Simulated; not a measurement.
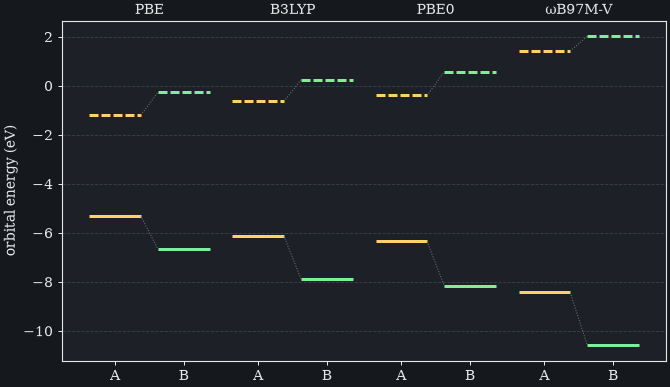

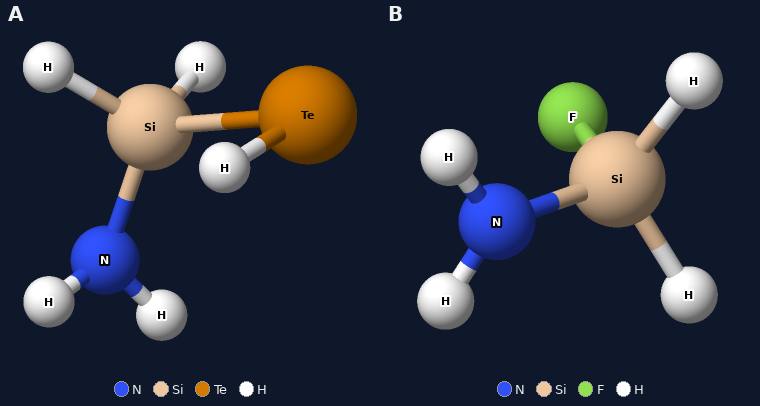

One change: A, SiNH₅Te (SMILES N[SiH2][TeH]), becomes B, SiNH₄F (SMILES N[SiH2]F). TeH on Si is replaced by F. HOMO (solid) and LUMO (dashed) computed in def2-TZVPP at PBE0-D4/def2-TZVP geometries, both minima by their frequencies, gas phase. Empty levels above zero depend strongly on the basis.

What does the change do to HOMO and LUMO?

Answer. PBE: the HOMO falls by 1.34 eV, the LUMO rises by 0.94 eV, and the separation goes from 4.12 to 6.40 eV. B3LYP: the HOMO falls by 1.76 eV, the LUMO rises by 0.88 eV, and the separation goes from 5.49 to 8.13 eV. PBE0: the HOMO falls by 1.80 eV, the LUMO rises by 0.96 eV, and the separation goes from 5.96 to 8.72 eV. ωB97M-V: the HOMO falls by 2.16 eV, the LUMO rises by 0.61 eV, and the separation goes from 9.84 to 12.61 eV.

Do the functionals agree on the effect?

Answer. They agree on the direction for both levels; the HOMO shift lies between −2.16 and −1.34 eV and the LUMO shift between 0.61 and 0.96 eV, while the separations themselves differ by up to 6.2 eV between functionals.

Caveats: core potentials past krypton; spin-orbit coupling is left out, and with Te it can shift these values.
